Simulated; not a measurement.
## Dielectric response of MgSe (001) films

Aim: the electronic and static ε of rocksalt MgSe (001) from films of several thicknesses in a field.

Program: an electronic-structure code. Level of theory: plane-wave DFT, PBE, built-in PAW, in the first sound run; inputs show where later runs differ. Results are calculated unless marked as measured.

## Step 1: The structure

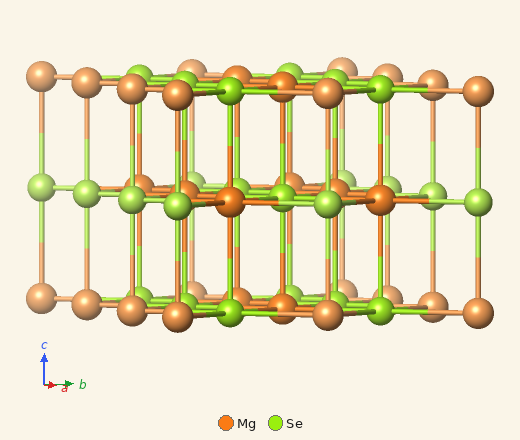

The starting structure, seen from the side, with the c axis up (magnesium orange, selenium green). 2×1×1 cells are drawn. Some periodic images of atoms are drawn too.

The cell holds 6 atoms: 3 Mg and 3 Se. Its edges and angles: a = 3.861 Å, b = 3.861 Å, c = 23.460 Å, α = 90.0°, β = 90.0°, γ = 90.0°. It derives from MgSe (rocksalt MgSe). Vacuum lies along c.

## Step 2: Relaxation, 6 atoms, units 3

The structure is relaxed first, because levels and dipoles at a surface follow the positions of the outer atoms.

input.yaml reads:

```yaml
crystal:
  lattice:
    - [3.86080303, 0.0, 0.0]
    - [0.0, 3.86080303, 0.0]
    - [0.0, 0.0, 23.46]
  atoms:
    - { symbol: Mg, position: [0.5, 0.5, 0.3836317136] }
    - { symbol: Se, position: [0.0, 0.0, 0.3836317136] }
    - { symbol: Mg, position: [0.0, 0.0, 0.5] }
    - { symbol: Se, position: [0.5, 0.5, 0.5] }
    - { symbol: Mg, position: [0.5, 0.5, 0.6163682864] }
    - { symbol: Se, position: [0.0, 0.0, 0.6163682864] }
kpoints:
  mp_grid: { grid: [8, 8, 1] }
hamiltonian:
  xc: pbe
scf:
  occupations: { method: fixed }
  convergence: { dr2_threshold: 1.0e-09 }
efield:
  axis: 3
  dipole_correction: true
  ramp_position: 0.97
  ramp_width: 0.06
relax:
  f_tol: 0.003
  max_steps: 100
output:
  eigenvalues: true
  write_potential: true
  write_density: true
  volumetric_format: npy
```

Started as:

```
$ dft run input.yaml --threads 4 --pin off --max-ram 8192MiB --backend cpu --events-out ev --progress --plain --runs-dir out
```

Numbers of over 12 decimals in the logs are rounded to 6 here.

Output:

```text
Engine: dft, aarch64-unknown-linux-gnu
Pseudopotentials: kind: paw
Pseudopotential: Mg, paw, valence charge 10, recommended cutoff 420 eV (normal), Mg.paw
Pseudopotential: Se, paw, valence charge 16, recommended cutoff 420 eV (normal), Se.paw
Functional definition: PBE
  parameter kappa = 0.804
  parameter beta = 0.066725
  exchange = pbe_x(kappa = kappa, mu = beta*pi^2/3)
  correlation = pbe_c(beta = beta)
Crystal: 6 atoms, lattice volume = 349.690 Å³
Basis set: ecut = 420 eV, 6895 PW (Γ), exchange–correlation on 54×54×320 points (8 copies of the dense FFT grid, shifted against one another)
Bands: 47, of which v1, the nominal top of the filled ones, is band 39 counted from 1 (38 counted from 0)
Symmetry: 8 space group operations
k-points: 15 of 64
Non-local potential: Mg, projectors of the file, l = 0: 3, l = 1: 2, l = 2: 1
Non-local potential: Se, projectors of the file, l = 0: 2, l = 1: 2, l = 2: 3, l = 3: 1
PAW form: soft (Blöchl's): semilocal exchange-correlation on the pseudo side does not see the compensation charge
PAW one-centre angular grid: Mg, 110 points (default); XC on 64 Gauss nodes
PAW one-centre angular grid: Se, 590 points (default); XC on 64 Gauss nodes
Initial density: superposition of atomic densities (neutral atoms: chi_scale 0, normalization atom), corrected by the library's trained network
Initial wavefunctions: pseudopotential atomic-orbital guess
Functional: x = pbe(κ = 0.804, μ = 0.219515), c = pbe(β = 0.066725)
SCF iter   1: F=—  HF=-22185.373115 eV  |F-HF|=—  |Δ(HF+E_count)|=         —  Δρ=8.76e-4  dr2=7.73e-3  ethr=1.77e-3  p=0.000 e·Å  D=6.08e-14 V/Å  ΔV_dip=-0.00 eV  dr2_dipole=3.31e-10  V_vac-E_F(+/−)=4.87/4.87 eV  ⟨swp⟩=5.4  Hψ=2462  notcnv=0  defer=86
efield: sawtooth ramp at fractional position 0.9700 (set: `efield.ramp_position`, or a place that a band, a saddle search or an elastic batch's reference lends), width 0.0600; the density the first Hamiltonian is built on has a dipole p = 0.000 e·Å; the dipole correction subtracts the counter field D = 6.08e-14 V/Å, which shifts the + side's vacuum level by -0.00 eV against the − side's; the planar-averaged density in the ramp window peaks in size at 1.2e-5 e/Å³
preconditioner: auto → Resta (q_TF=auto, 2.125 Å⁻¹)  ε∞=2.1  [insulator: Δε(μ)=1.656 eV  Ē_g=9.387 eV  n_scr=58 (ndim 8)  ℏωp=9.7 eV  f_vac=0.609  ε∞_Penn≈2.1  vacuum switching on, ρ_ref=6.4e-3 e/Å³]
SCF iter   2: F=—  HF=-22185.372451 eV  |F-HF|=—  |Δ(HF+E_count)|=   6.64e-4  Δρ=4.13e-4  dr2=6.40e-4  ethr=9.92e-6  p=-0.000 e·Å  D=-6.01e-6 V/Å  ΔV_dip=0.00 eV  dr2_dipole=1.46e-9  V_vac-E_F(+/−)=4.81/4.81 eV  ⟨swp⟩=3.2  Hψ=1070  notcnv=0  defer=90
density mixer auto → msr1: gapped (density of states about μ 0.09 of a free-electron gas's, 58 screened modes)
SCF iter   3: F=—  HF=-22185.372785 eV  |F-HF|=—  |Δ(HF+E_count)|=   3.33e-4  Δρ=1.85e-4  dr2=1.28e-4  ethr=8.20e-7  p=0.000 e·Å  D=5.11e-6 V/Å  ΔV_dip=-0.00 eV  dr2_dipole=1.48e-9  V_vac-E_F(+/−)=4.82/4.82 eV  ⟨swp⟩=2.1  Hψ=867  notcnv=0  defer=90
SCF iter   4: F=—  HF=-22185.372953 eV  |F-HF|=—  |Δ(HF+E_count)|=   1.68e-4  Δρ=3.98e-5  dr2=7.86e-6  ethr=1.64e-7  p=-0.000 e·Å  D=-1.23e-5 V/Å  ΔV_dip=0.00 eV  dr2_dipole=6.06e-9  V_vac-E_F(+/−)=4.82/4.82 eV  ⟨swp⟩=2.1  Hψ=875  notcnv=0  defer=90
SCF iter   5: F=—  HF=-22185.372954 eV  |F-HF|=—  |Δ(HF+E_count)|=   7.84e-7  Δρ=8.07e-6  dr2=3.45e-7  ethr=1.01e-8  p=0.000 e·Å  D=2.23e-5 V/Å  ΔV_dip=-0.00 eV  dr2_dipole=2.09e-8  V_vac-E_F(+/−)=4.83/4.83 eV  ⟨swp⟩=2.0  Hψ=1053  notcnv=0  defer=84
SCF iter   6: F=—  HF=-22185.372844 eV  |F-HF|=—  |Δ(HF+E_count)|=   1.09e-4  Δρ=2.84e-6  dr2=8.96e-8  ethr=4.42e-10  p=-0.000 e·Å  D=-2.36e-5 V/Å  ΔV_dip=0.00 eV  dr2_dipole=2.36e-8  V_vac-E_F(+/−)=4.83/4.83 eV  ⟨swp⟩=2.0  Hψ=1245  notcnv=0  defer=79
SCF iter   7: F=—  HF=-22185.372844 eV  |F-HF|=—  |Δ(HF+E_count)|=   8.62e-8  Δρ=1.33e-6  dr2=4.85e-8  ethr=1.15e-10  p=0.000 e·Å  D=2.12e-5 V/Å  ΔV_dip=-0.00 eV  dr2_dipole=1.93e-8  V_vac-E_F(+/−)=4.83/4.83 eV  ⟨swp⟩=2.0  Hψ=832  notcnv=0  defer=78
SCF iter   8: F=—  HF=-22185.372845 eV  |F-HF|=—  |Δ(HF+E_count)|=   1.17e-8  Δρ=5.40e-7  dr2=2.58e-9  ethr=6.22e-11  p=0.000 e·Å  D=3.57e-6 V/Å  ΔV_dip=-0.00 eV  dr2_dipole=5.43e-10  V_vac-E_F(+/−)=4.83/4.83 eV  ⟨swp⟩=2.0  Hψ=761  notcnv=0  defer=78
iter 9 did not close the SCF: its close was put off until two iterations running show no level that it waits for move by more than its bar (scf_convergence_deferred on its scf_iter line)
SCF iter   9: F=-22185.372845 eV  HF=-22185.372845 eV  |F-HF|=9.31e-10  |Δ(HF+E_count)|=   6.50e-9  Δρ=1.79e-7  dr2=2.05e-10  ethr=1.28e-12  p=0.000 e·Å  D=8.03e-7 V/Å  ΔV_dip=-0.00 eV  dr2_dipole=2.91e-11  V_vac-E_F(+/−)=4.83/4.83 eV  ⟨swp⟩=22.6  Hψ=5226  notcnv=0
iter 10 did not close the SCF: its close was put off until two iterations running show no level that it waits for move by more than its bar (scf_convergence_deferred on its scf_iter line)
SCF iter  10: F=-22185.372845 eV  HF=-22185.372845 eV  |F-HF|=2.91e-11  |Δ(HF+E_count)|=  9.53e-10  Δρ=4.00e-8  dr2=8.88e-12  ethr=1.00e-12  p=0.000 e·Å  D=6.72e-8 V/Å  ΔV_dip=-0.00 eV  dr2_dipole=2.24e-13  V_vac-E_F(+/−)=4.83/4.83 eV  ⟨swp⟩=6.5  Hψ=3406  notcnv=0
iter 11 did not close the SCF: its close was put off until two iterations running show no level that it waits for move by more than its bar (scf_convergence_deferred on its scf_iter line)
SCF iter  11: F=-22185.372845 eV  HF=-22185.372845 eV  |F-HF|=7.28e-11  |Δ(HF+E_count)|=  1.46e-11  Δρ=1.27e-8  dr2=1.07e-12  ethr=1.00e-12  p=0.000 e·Å  D=8.73e-9 V/Å  ΔV_dip=-0.00 eV  dr2_dipole=1.77e-15  V_vac-E_F(+/−)=4.83/4.83 eV  ⟨swp⟩=5.1  Hψ=2994  notcnv=0
SCF iter  12: F=-22185.372845 eV  HF=-22185.372845 eV  |F-HF|=1.82e-11  |Δ(HF+E_count)|=  2.18e-11  Δρ=4.55e-9  dr2=4.97e-14  ethr=1.00e-12  p=0.000 e·Å  D=1.24e-9 V/Å  ΔV_dip=-0.00 eV  dr2_dipole=3.30e-17  V_vac-E_F(+/−)=4.83/4.83 eV  ⟨swp⟩=4.3  Hψ=2730  notcnv=0
SCF 1 converged in 12 iterations: F = -22185.372845 eV  dr2 = 4.97e-14
  greatest PAW one-centre occupation: 1.000 electrons in one spin orbital (limit 2), on the Mg atom at site 2 (counted from 0), in its partial waves of l = 0
relax step   1: F+E_penalty+E_count = -22185.37284451 eV  Δ(F+E_penalty+E_count) = +0.000e0 eV  max|allowed force component| = 5.820e-1 eV/Å  Δτ_max = 0.0000 Å  (12 SCF iters, accepted)
Initial density: handed on by an earlier stage of this run
Initial wavefunctions: those handed on with the density
iter 1 solved again at ethr=5.85e-4 eV; its pass at ethr=3.10e-3 eV (dr2=4.56e-1 eV) is discarded
[...]
SCF iter   6: F=—  HF=-22185.488754 eV  |F-HF|=—  |Δ(HF+E_count)|=   1.11e-4  Δρ=6.79e-6  dr2=1.23e-7  ethr=5.54e-9  p=0.000 e·Å  D=7.44e-7 V/Å  ΔV_dip=-0.00 eV  dr2_dipole=1.21e-11  V_vac-E_F(+/−)=5.39/5.39 eV  ⟨swp⟩=2.0  Hψ=875  notcnv=0  defer=75  κ⁻¹=1.0e-6(r=5)
SCF iter   7: F=—  HF=-22185.488754 eV  |F-HF|=—  |Δ(HF+E_count)|=   1.76e-7  Δρ=2.06e-6  dr2=1.32e-8  ethr=1.58e-10  p=-0.000 e·Å  D=-9.33e-7 V/Å  ΔV_dip=0.00 eV  dr2_dipole=5.39e-11  V_vac-E_F(+/−)=5.39/5.39 eV  ⟨swp⟩=2.1  Hψ=1212  notcnv=0  defer=76  κ⁻¹=8.8e-8(r=6)
iter 8 did not close the SCF: its close was put off until two iterations running show no level that it waits for move by more than its bar (scf_convergence_deferred on its scf_iter line)
SCF iter   8: F=-22185.488754 eV  HF=-22185.488754 eV  |F-HF|=1.46e-9  |Δ(HF+E_count)|=   5.29e-9  Δρ=6.01e-7  dr2=9.21e-10  ethr=1.28e-12  p=0.000 e·Å  D=1.20e-6 V/Å  ΔV_dip=-0.00 eV  dr2_dipole=4.02e-11  V_vac-E_F(+/−)=5.39/5.39 eV  ⟨swp⟩=16.6  Hψ=4970  notcnv=0  κ⁻¹=2.8e-8(r=7)
iter 9 did not close the SCF: its close was put off until two iterations running show no level that it waits for move by more than its bar (scf_convergence_deferred on its scf_iter line)
SCF iter   9: F=-22185.488754 eV  HF=-22185.488754 eV  |F-HF|=3.24e-10  |Δ(HF+E_count)|=   1.31e-9  Δρ=2.70e-7  dr2=3.52e-10  ethr=1.18e-12  p=-0.000 e·Å  D=-3.11e-7 V/Å  ΔV_dip=0.00 eV  dr2_dipole=1.12e-11  V_vac-E_F(+/−)=5.39/5.39 eV  ⟨swp⟩=6.3  Hψ=4025  notcnv=0  κ⁻¹=4.7e-9(r=8)
SCF iter  10: F=-22185.488754 eV  HF=-22185.488754 eV  |F-HF|=1.42e-10  |Δ(HF+E_count)|=  3.38e-10  Δρ=1.11e-7  dr2=4.35e-11  ethr=1.00e-12  p=0.000 e·Å  D=3.78e-7 V/Å  ΔV_dip=-0.00 eV  dr2_dipole=1.14e-12  V_vac-E_F(+/−)=5.38/5.39 eV  ⟨swp⟩=5.9  Hψ=3575  notcnv=0
SCF 3 converged in 10 iterations: F = -22185.488754 eV  dr2 = 4.35e-11
relax step   3: F+E_penalty+E_count = -22185.48875427 eV  Δ(F+E_penalty+E_count) = -3.279e-2 eV  max|allowed force component| = 3.540e-2 eV/Å  Δτ_max = 0.0732 Å  (10 SCF iters, accepted)
[...]
relax step   4: F+E_penalty+E_count = -22185.48931291 eV  Δ(F+E_penalty+E_count) = -5.586e-4 eV  max|allowed force component| = 6.613e-3 eV/Å  Δτ_max = 0.0110 Å  (8 SCF iters, accepted)
SCF iter   1: F=—  HF=-22185.489471 eV  |F-HF|=—  |Δ(HF+E_count)|=         —  Δρ=6.76e-5  dr2=4.66e-5  ethr=1.03e-6  p=-0.000 e·Å  D=-4.39e-7 V/Å  ΔV_dip=0.00 eV  dr2_dipole=2.14e-11  V_vac-E_F(+/−)=5.40/5.40 eV  ⟨swp⟩=3.1  Hψ=1173  notcnv=0  defer=90
efield: sawtooth ramp at fractional position 0.9700 (set: `efield.ramp_position`, or a place that a band, a saddle search or an elastic batch's reference lends), width 0.0600; the density the first Hamiltonian is built on has a dipole p = -0.000 e·Å; the dipole correction subtracts the counter field D = -4.39e-7 V/Å, which shifts the + side's vacuum level by +0.00 eV against the − side's; the planar-averaged density in the ramp window peaks in size at 5.7e-6 e/Å³
preconditioner: auto → Resta (q_TF=auto, 2.125 Å⁻¹)  ε∞=2.1  [insulator: Δε(μ)=1.872 eV  Ē_g=9.471 eV  n_scr=58 (ndim 8)  ℏωp=9.7 eV  f_vac=0.606  ε∞_Penn≈2.1  vacuum switching on, ρ_ref=6.5e-3 e/Å³]
SCF iter   2: F=—  HF=-22185.489463 eV  |F-HF|=—  |Δ(HF+E_count)|=   8.60e-6  Δρ=2.89e-5  dr2=3.67e-6  ethr=5.98e-8  p=0.000 e·Å  D=7.29e-7 V/Å  ΔV_dip=-0.00 eV  dr2_dipole=7.07e-12  V_vac-E_F(+/−)=5.41/5.41 eV  ⟨swp⟩=2.0  Hψ=930  notcnv=0  defer=84  κ⁻¹=1.0e0(r=1)
density mixer auto → broyden: gapped, where msr1 would fit the directions that read negative (density of states about μ 0.07 of a free-electron gas's, 58 screened modes)
SCF iter   3: F=—  HF=-22185.489350 eV  |F-HF|=—  |Δ(HF+E_count)|=   1.13e-4  Δρ=1.76e-5  dr2=1.06e-6  ethr=4.70e-9  p=0.000 e·Å  D=1.18e-7 V/Å  ΔV_dip=-0.00 eV  dr2_dipole=1.72e-12  V_vac-E_F(+/−)=5.40/5.40 eV  ⟨swp⟩=2.0  Hψ=836  notcnv=0  defer=39  κ⁻¹=1.7e-2(r=2)
SCF iter   4: F=—  HF=-22185.489350 eV  |F-HF|=—  |Δ(HF+E_count)|=   6.07e-7  Δρ=3.67e-6  dr2=7.37e-8  ethr=1.36e-9  p=0.000 e·Å  D=6.35e-7 V/Å  ΔV_dip=-0.00 eV  dr2_dipole=3.93e-12  V_vac-E_F(+/−)=5.40/5.40 eV  ⟨swp⟩=2.0  Hψ=818  notcnv=0  defer=39  κ⁻¹=1.8e-3(r=3)
SCF iter   5: F=—  HF=-22185.489350 eV  |F-HF|=—  |Δ(HF+E_count)|=   7.64e-8  Δρ=1.29e-6  dr2=6.35e-9  ethr=9.45e-11  p=-0.000 e·Å  D=-6.82e-8 V/Å  ΔV_dip=0.00 eV  dr2_dipole=6.89e-12  V_vac-E_F(+/−)=5.40/5.40 eV  ⟨swp⟩=2.0  Hψ=843  notcnv=0  defer=39  κ⁻¹=9.3e-5(r=4)
SCF iter   6: F=-22185.489350 eV  HF=-22185.489350 eV  |F-HF|=5.20e-10  |Δ(HF+E_count)|=   1.21e-8  Δρ=3.77e-7  dr2=4.86e-10  ethr=1.28e-12  p=0.000 e·Å  D=9.55e-7 V/Å  ΔV_dip=-0.00 eV  dr2_dipole=1.56e-11  V_vac-E_F(+/−)=5.40/5.40 eV  ⟨swp⟩=14.1  Hψ=4373  notcnv=0
SCF 5 converged in 6 iterations: F = -22185.489350 eV  dr2 = 4.86e-10
relax step   5: F+E_penalty+E_count = -22185.48935023 eV  Δ(F+E_penalty+E_count) = -3.732e-5 eV  max|allowed force component| = 2.044e-4 eV/Å  Δτ_max = 0.0032 Å  (6 SCF iters, accepted)
SCF converged after 6 iterations
Stability not checked: this state was not tested for a lower state beside it, because the mixer in use, unlike msr1, does not test its closes by its own steps (another_mixer; see scf.mixing.algorithm and scf.lower_state_search)
Free energy (F): -22185.489350 eV
Harris-Foulkes:  -22185.489350 eV  (|F-HF|=5.20e-10)
Internal energy: -22185.489350 eV  (E = F + TS)
E sigma→0 (E₀):  -22185.489350 eV
Fermi energy:    -0.878070 eV
Dipole field:    D = -0.000003 V/Å  (p = -0.000006 e·Å, saw-weighted, corrected)
Work function:   Φ+ = 5.4035 eV   Φ− = 5.4034 eV
Levels:          The Fermi level and band energies are counted from a zero that moves with the ramp; work functions are not
--- Per-component energies (eV) ---
  E_band       = -2755.839299
  E_kinetic    = 586.489897
  E_local      = -74843.908208  (includes V_loc(G=0)·N_el)
  E_nonlocal   = -1503.846450
  E_hartree    = 36421.536952
  E_xc         = -401.936344
  E_vxc        = -409.863588  (∫ρ·V_xc dr)
  E_paw        = -6611.243903  (= ΣΔE_a)
  E_vpaw       = 572.218863  (= ΣTr[D̂ρ^β])
  E_aug_tail   = -0.001787  (compensation charges beyond the density's cutoff)
  E_efield     = 0.000000  (sawtooth field / dipole correction)
  E_vefield    = -0.000000  (∫n·V_field dr)
  E_ewald      = 24167.420492
  E_smearing   = -0.000000  (= −TS)
  E_closure    = 0.000000  (closes the sum)
  Σ components = -22185.489350   (vs F -22185.489350, Δ=0.00e0)
--- Forces (eV/Å), atoms counted from 1 ---
  atom   1  Mg    -0.00000000     0.00000000     0.00019147
  atom   2  Se     0.00000000     0.00000000    -0.00018961
  atom   3  Mg     0.00000000     0.00000000    -0.00000701
  atom   4  Se    -0.00000000     0.00000000     0.00001169
  atom   5  Mg     0.00000000     0.00000000    -0.00020406
  atom   6  Se     0.00000000     0.00000000     0.00019937
  max |Σ_I F_I| component: 1.84e-6 eV/Å
--- Band table (eV; the first three rows and the last of 15) ---
  k-point 0: bands = [... 35 lower, -1.3717, -1.3717, -0.9354, -0.9354, 1.3658, 2.0728, 2.4072, 3.6605, ... 4 higher]
  k-point 1: bands = [... 35 lower, -1.5708, -1.3132, -1.0970, -0.9138, 2.0159, 2.5089, 2.6470, 4.1750, ... 4 higher]
  k-point 2: bands = [... 35 lower, -1.6470, -1.1968, -1.1625, -0.8781, 2.8349, 2.8635, 3.2875, 4.3276, ... 4 higher]
  k-point 14: bands = [... 35 lower, -2.9140, -2.9140, -2.0173, -1.4646, 0.9957, 1.9189, 2.4231, 3.9644, ... 4 higher]
--- Relaxed structure (5 steps of the walk, 5 accepted, 0 SCFs on fresh bases) ---
  F+E_penalty+E_count = -22185.48935023 eV   max|allowed force component| = 2.044e-4 eV/Å
  atoms:
    - { symbol: Mg, position: [0.5, 0.5, 0.387593] }
    - { symbol: Se, position: [0, 0.0, 0.378634] }
    - { symbol: Mg, position: [0, 0.0, 0.500000] }
    - { symbol: Se, position: [0.5, 0.5, 0.500000] }
    - { symbol: Mg, position: [0.5, 0.5, 0.612407] }
    - { symbol: Se, position: [0, 0.0, 0.621366] }
```

The job ended after 43 s (4 threads of Arm Neoverse V1, shared host; peak memory 0.79 GiB; 2.8 min of CPU time).

Relaxation path:

| step | energy less that of the first step (eV) | largest force component (eV/Å) |
| --- | --- | --- |
| 1 | 0.0000 | 0.5820 |
| 2 | -0.0831 | 0.3408 |
| 3 | -0.1159 | 0.0354 |
| 4 | -0.1165 | 0.0066 |
| 5 | -0.1165 | 0.0002 |

Forces are held to the 8 operations that the run works with; a distortion that breaks them can't arise in this run.

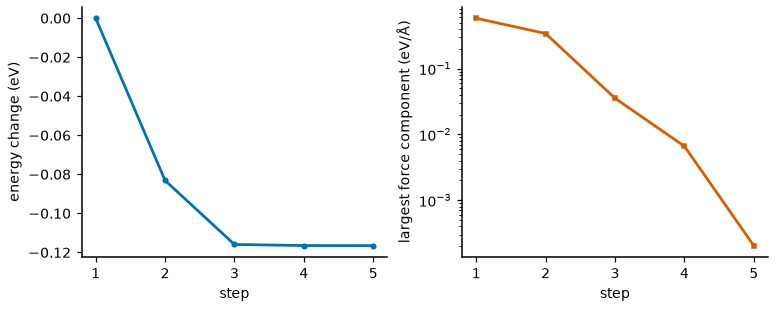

Energy and largest force along the relaxation.

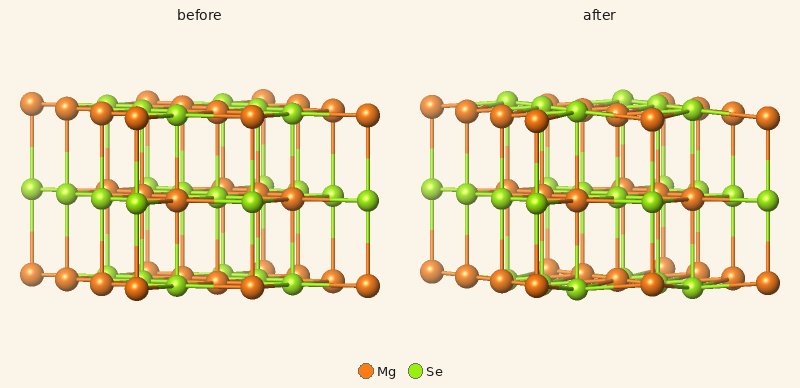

Before and after, at one scale.

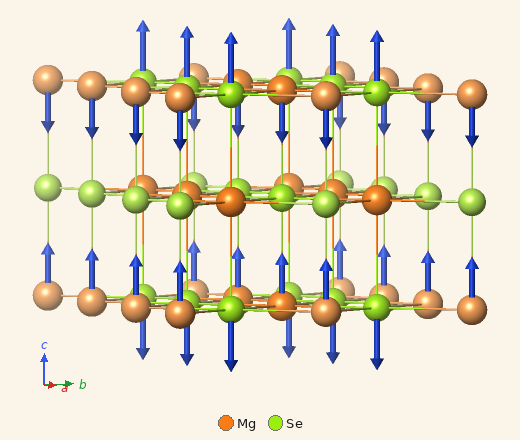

Displacements in the relaxation, exaggerated; the longest in the cell stands for 0.12 Å. 2×1×1 cells are drawn. Some periodic images of atoms are drawn too.

The atoms that moved most (Å):

| atom | dx | dy | dz | length |
| --- | --- | --- | --- | --- |
| Se2 | 0.000 | 0.000 | -0.117 | 0.117 |
| Se6 | 0.000 | 0.000 | 0.117 | 0.117 |
| Mg1 | 0.000 | 0.000 | 0.093 | 0.093 |
| Mg5 | 0.000 | 0.000 | -0.093 | 0.093 |

Final coordinates:

```xyz
6
Lattice="3.8608 0.0000 0.0000 0.0000 3.8608 0.0000 0.0000 0.0000 23.4600" Properties=species:S:1:pos:R:3
Mg    1.9304    1.9304    9.0929
Se    0.0000    0.0000    8.8828
Mg    0.0000    0.0000   11.7300
Se    1.9304    1.9304   11.7300
Mg    1.9304    1.9304   14.3671
Se    0.0000    0.0000   14.5772
```

Numbers from this step:

| Property | Result |
| --- | --- |
| gap on the k-mesh | 1.874 eV |
| dipole along the normal | -5.93e-6 e·Å |
| ionisation energy, upper face | 5.403 eV |
| electron affinity, upper face | 3.530 eV |

Running mean over 2.73 Å of the planar mean; the ramp of the sawtooth is left out. Electron's electrostatic potential energy less the highest filled level against z:

| z (Å) | electron's electrostatic potential energy less the highest filled level (eV) |
| --- | --- |
| 3 | 5.40 |
| 4 | 5.40 |
| 5 | 5.40 |
| 6 | 5.31 |
| 7 | 4.07 |
| 8 | -0.484 |
| 9 | -2.47 |
| 10 | -2.57 |
| 11 | -2.63 |
| 12 | -2.68 |
| 13 | -2.69 |
| 14 | -2.51 |
| 15 | -1.96 |
| 16 | 2.28 |
| 17 | 5.08 |
| 18 | 5.38 |
| 19 | 5.40 |
| 20 | 5.40 |

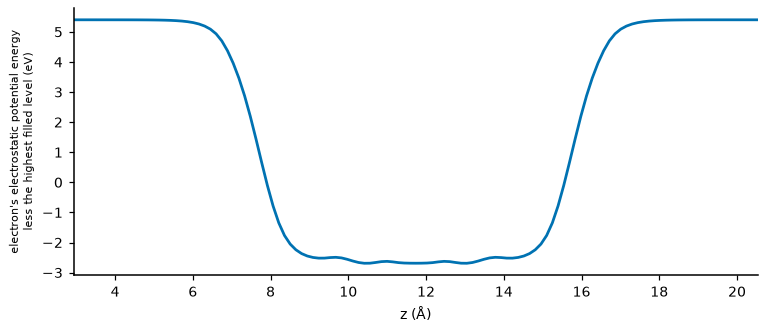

Electron's electrostatic potential energy less the highest filled level, plotted against z.

The relaxation took 5 steps and lowered the energy by 0.12 eV; the largest force on the free atoms ends at 2.0e-4 eV/Å.

The gap is 1.87 eV, with the valence edge 5.40 eV and the conduction edge 3.53 eV under the upper vacuum level.

(Continued in part 2 of 5.)

[Logs are printed without paths, hosts, clocks, repeated set-up lines and the standing remarks that a program may print on its own settings, such as how far it seeks lower states.]

[Hosts, paths, dates, database ids (printed as entryN), source tags and the programs' standing remarks are cut or masked in the printed files.]

[Maps of the electrostatic potential energy from the program leave out the sawtooth potential of an applied field or a dipole correction, so their vacuum need not be flat; planar profiles and work functions include it.]
